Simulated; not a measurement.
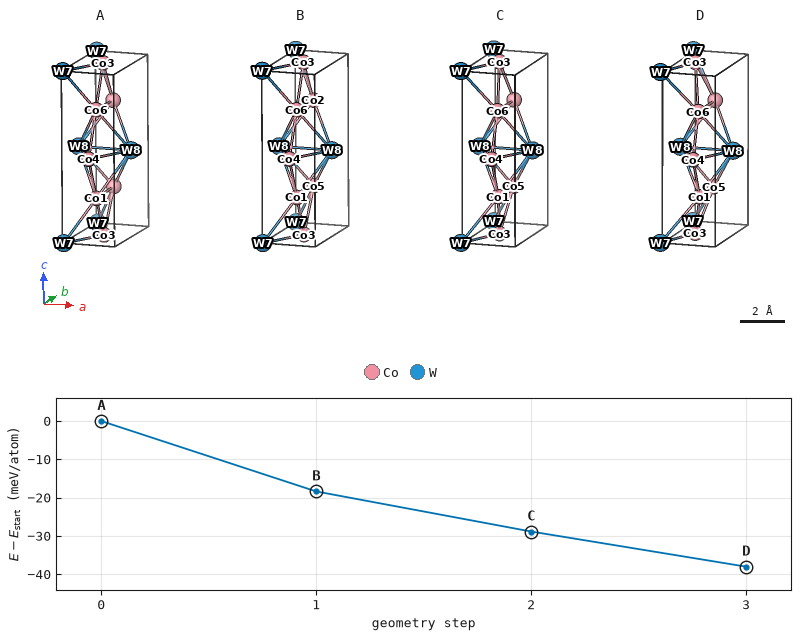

Frames of a relaxation of crystalline Co3W (a generated structure, set up in P1) (coarse preliminary run), marked on the history of the run. The picture is a ball-and-stick view of the cell of the calculation, seen slightly off an axis.

Method: DFT PBE, scalar-relativistic, plane waves, PAW. (plane-wave cutoff 420 eV; k-point mesh 8 × 6 × 4; occupations gaussian; smearing width 0.2 eV; collinear spin; cell and atoms relaxed; force threshold 0.025 eV/Å; at most 60 steps)

Question: Describe the path.

Answer: The run was cut off at its time limit before the relaxation converged, so the last structure is only a point on the way. Over 3 geometry steps the energy falls by 38.0 meV per atom. The largest force component goes from 1.1 to 0.42 eV/Å. Pressure: 4.73 GPa at the start and −0.12 GPa at the end. Co3 moves most relative to the cell: 0.41 Å along −a. Largest moves by element: Co 0.41 Å, W 0.16 Å. The volume changes by +1.8 %, with a 2.539 → 2.578 Å (+1.6 %), b 4.704 → 4.757 Å (+1.1 %), c 8.183 → 8.103 Å (−1.0 %), α 91.1° → 89.7°, β 90.3° → 90.0°, γ 88.4° → 90.2°. Some distances before and after: Co1–W7 2.573 → 2.808 Å, Co3–W7 2.689 → 2.906 Å, Co1–Co5 2.240 → 2.440 Å, Co6–W7 2.604 → 2.762 Å. The space group stays P1 (No. 1). The run took 9.2 min on 4 threads of Intel(R) Xeon(R) Processor @ 2.70GHz, with other jobs on the host, peak memory 1.3 GiB. From step 0 to 1: W7 moves most (0.04 Å), volume +1.6 %, energy −18.4 meV per atom. From step 1 to 2: Co3 moves most (0.20 Å), volume +0.2 %, energy −10.5 meV per atom. From step 2 to 3: Co3 moves most (0.20 Å), energy −9.2 meV per atom.

```csv
step,"E − E(0), meV/atom","largest force component, eV/Å","pressure, GPa","volume, Å³/atom"
0,0.00,1.0635,4.73,12.207
1,-18.37,0.6562,0.50,12.399
2,-28.84,0.3054,-0.19,12.422
3,-38.01,0.4234,-0.12,12.421
```
